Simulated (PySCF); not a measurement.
**C5H7F2Ga: density, localisation and related maps**

```tsv
atom	x (Å)	y (Å)	z (Å)
C	-2.2252	1.7227	0.5249
C	-1.6389	0.7660	-0.1672
C	-1.0714	-0.4865	0.4452
C	0.3978	-0.5531	0.2052
F	1.1135	0.3718	0.9807
C	1.1545	-1.2723	-0.6057
Ga	3.0258	-0.6593	-0.1905
F	4.0768	-1.7921	0.6258
H	-2.3414	1.6609	1.5946
H	-2.6180	2.6062	0.0523
H	-1.5208	0.8442	-1.2397
H	-1.2609	-0.4887	1.5208
H	-1.5363	-1.3656	-0.0055
H	0.7053	-2.0202	-1.2412
H	3.7349	0.6740	-0.4639
```

Geometry: GFN2-xTB.

The calculation used B3LYP/def2-SVPD, SCF density, gas phase in PySCF.

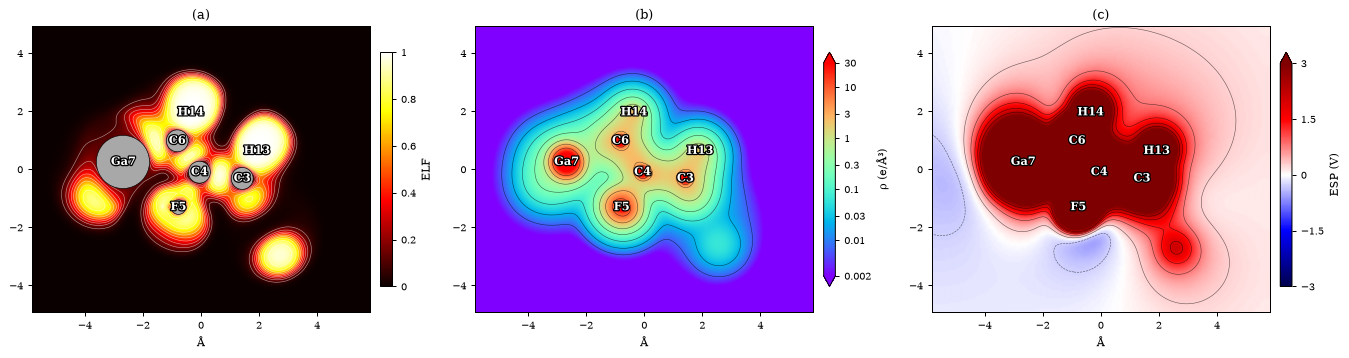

Figure 1. (a) electron localisation function; (b) total electron density; (c) electrostatic potential on the plane of atoms C4, C6 and H14. Grey discs cover the atomic cores in the ELF map.

> Read the bonding off the picture.

Atoms in the plane: C, F, Ga and H. C–C (1.32 Å): ρ at the midpoint is about 2.4 e/Å³; the ELF peaks at about 0.90 between the atoms; a short, multiple covalent bond. C–F (1.40 Å): the density is about 1.9 e/Å³ at the midpoint, with its minimum of 1.5 e/Å³ about 0.5 Å from C; the ELF peaks at about 0.85 between the atoms; a shared but strongly polarised pair. C–Ga (2.01 Å): ρ is about 0.72 e/Å³ halfway; the ELF peaks at about 0.90 in the valence shell of C, 0.7 Å from its nucleus, and is about 0.60 at the midpoint. C–H (1.09 Å): the density is about 2 e/Å³ at the midpoint; the ELF climbs to about 1 towards the hydrogen, as it does in any bond to H: an ordinary covalent bond to hydrogen. C–C (1.49 Å): ρ is about 1.8 e/Å³ halfway; the ELF peaks at about 0.95 between the atoms (localised, covalent bonding). The ELF also peaks beside F5, away from the bonds: lone-pair regions. In this plane, outside the dense part of the molecule, the potential is most negative (−0.5 V) near F5.

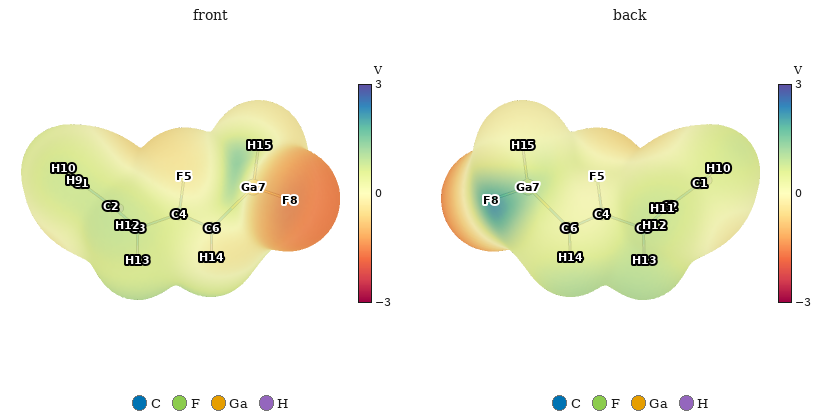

Figure 2. The molecular electrostatic potential painted on the density surface at 0.001 e/bohr³, seen from the front and from behind; the colour scale runs from red (negative) to blue (positive).

> Where is the surface potential most negative and most positive?

The most negative region (about −1.6 V) lies over F8, the most positive (about +2.0 V) over Ga7.

> What dipole moment does the calculation give?

Its dipole moment is 4.00 D.

Cost: the TDDFT B3LYP/def2-SVPD run behind this (15 atoms in its input) took 1.9 min on one thread of Arm Neoverse N1, with a peak memory of 0.96 GiB. The host was shared, so the time is rough.
